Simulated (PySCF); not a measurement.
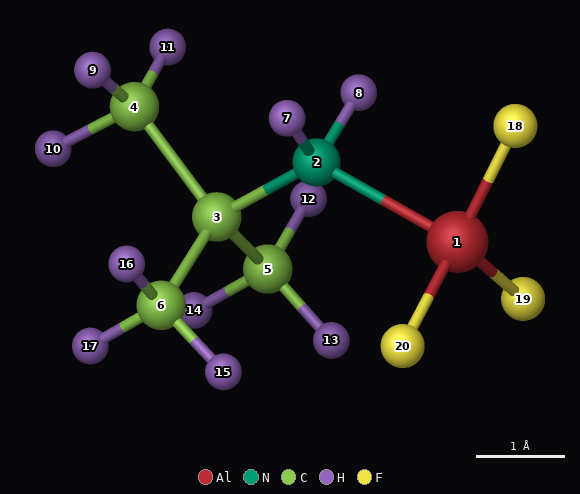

Starting structure of C₄H₁₁AlF₃N. Style: ball-and-stick. Shown at a tilt.

The start comes from GFN2-xTB. Its atoms were then displaced at random by about 0.03 Å.

Theory: PBE0-D3(BJ)/def2-SVP geometry optimisation, gas phase (PySCF).

```xyz
20

Al    1.1427   -0.1239   -2.3080
N     0.9696   -0.0609   -0.3153
C    -0.2903    0.0029    0.5060
C     0.2747   -0.0011    1.9979
C    -0.9765    1.2774    0.1555
C    -1.0960   -1.1897    0.1815
H     1.5475   -0.8940   -0.0757
H     1.6429    0.7547   -0.0902
H     0.7164   -0.9013    2.3087
H    -0.7164    0.0244    2.6695
H     0.7744    0.8405    2.2766
H    -0.3359    2.1699    0.4292
H    -1.2954    1.3379   -0.9015
H    -1.9396    1.3799    0.7787
H    -1.3354   -1.2273   -0.8711
H    -0.5563   -2.0847    0.4389
H    -2.0050   -1.1565    0.7501
F     2.7102   -0.1085   -2.3124
F     0.4169    1.3744   -2.7607
F     0.2139   -1.4000   -2.7584
```

Predict the outcome.

The largest move after the best rigid fit is that of F18, 0.23 Å. By element the largest moves are F 0.23 Å, Al 0.15 Å, C 0.14 Å, H 0.11 Å, N 0.08 Å. Among the contacts that change: Al1–F18 1.567 → 1.671 Å, C4–H10 1.198 → 1.099 Å, C4–H11 1.018 → 1.102 Å, C3–C4 1.595 → 1.526 Å. Bond angles that change, for instance: F18–Al1–F20 124.9° → 116.0°, C3–C4–H10 103.4° → 110.4°, Al1–N2–H7 99.0° → 105.7°. Over 11 geometry steps the energy falls by 104.2 kJ/mol. Cost: 2 min on 2 threads of AMD EPYC 7B13 (shared host).

Final geometry:

```xyz
20

Al    1.0353   -0.0191   -2.2718
N     1.0432   -0.0606   -0.2745
C    -0.2224    0.0025    0.5272
C     0.1422    0.0238    2.0089
C    -0.9616    1.2772    0.1362
C    -1.0462   -1.2355    0.1909
H     1.5632   -0.9046   -0.0161
H     1.6543    0.7136    0.0034
H     0.7009   -0.8810    2.2976
H    -0.7666    0.0652    2.6262
H     0.7557    0.9045    2.2590
H    -0.3545    2.1709    0.3509
H    -1.2000    1.2926   -0.9359
H    -1.8952    1.3558    0.7107
H    -1.2576   -1.2903   -0.8856
H    -0.5117   -2.1561    0.4758
H    -1.9950   -1.2137    0.7450
F     2.6767   -0.2431   -2.4941
F     0.4501    1.5064   -2.6278
F     0.0519   -1.2942   -2.7267
```

After the run, drawn alike:

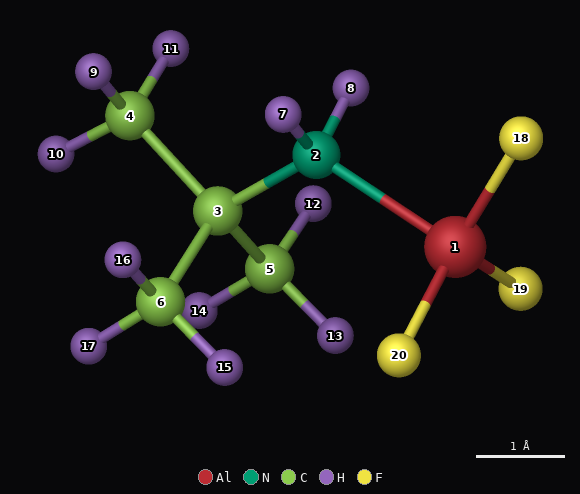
